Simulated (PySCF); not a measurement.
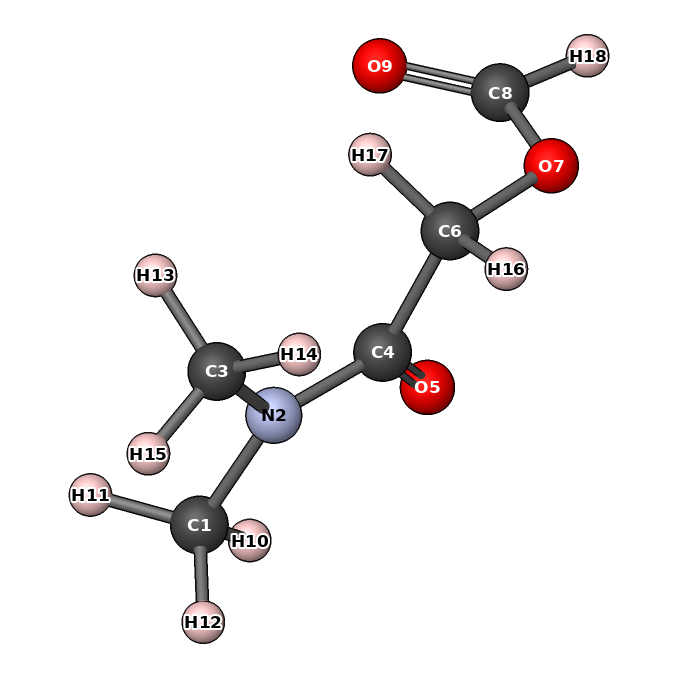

The questions are on isotropic NMR shieldings of the O atoms. The geometry was computed by an optimisation with GFN2-xTB. No frequency run is at hand to confirm it as a minimum. Level of theory: GIAO PBE0/pcSseg-1 NMR shielding, non-relativistic, gas phase (PySCF 2.14.0).

Give the isotropic NMR shieldings of the O atoms atom by atom.

```tsv
atom	σ (ppm)
O5	−72.3
O7	133.6
O9	−106.8
```

The PBE0/pcSseg-1 NMR shielding run behind this (18 atoms in its input) took 45 s on one thread of Intel Xeon Platinum 8488C, with a peak memory of 0.86 GiB. The host was shared with other jobs.
